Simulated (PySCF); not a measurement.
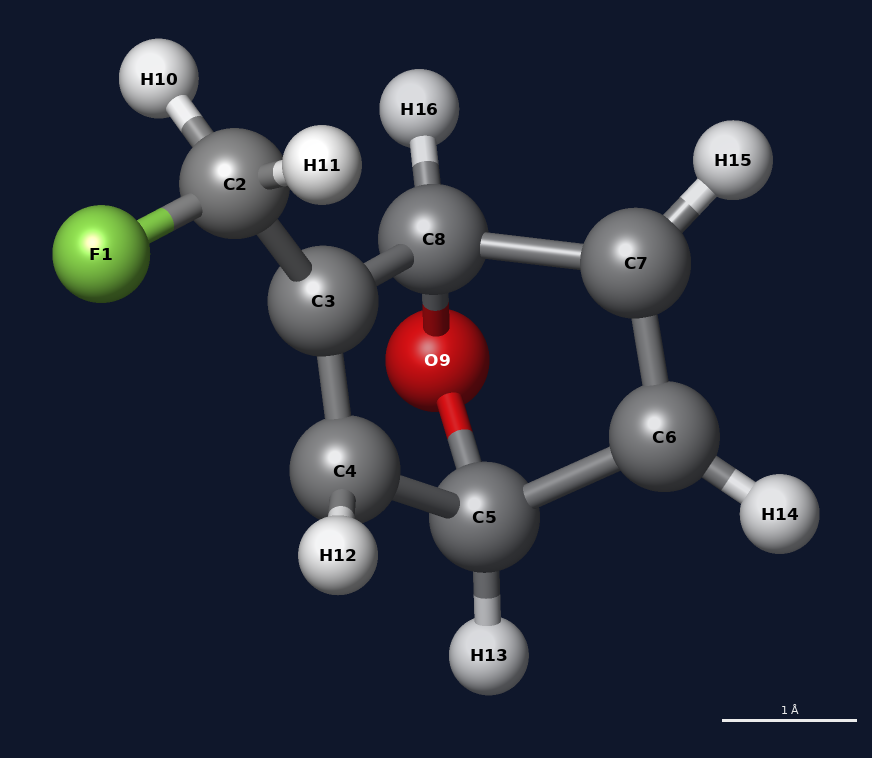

The atoms are numbered. Geometry: a frame of a GFN2-xTB molecular-dynamics simulation, not a minimum.

Which atoms are bonded, and how long are the bonds? Leave out bonds to hydrogen.

```csv
bond,length (Å),order
F1–C2,1.320,single
C2–C3,1.567,single
C3–C4,1.291,double
C3–C8,1.474,single
C4–C5,1.630,single
C5–C6,1.597,single
C5–O9,1.474,single
C6–C7,1.327,double
C7–C8,1.613,single
C8–O9,1.365,single
```

The PBE0/pcSseg-1 NMR shielding run behind this (16 atoms in its input) took 66 s on one thread (processor not recorded).
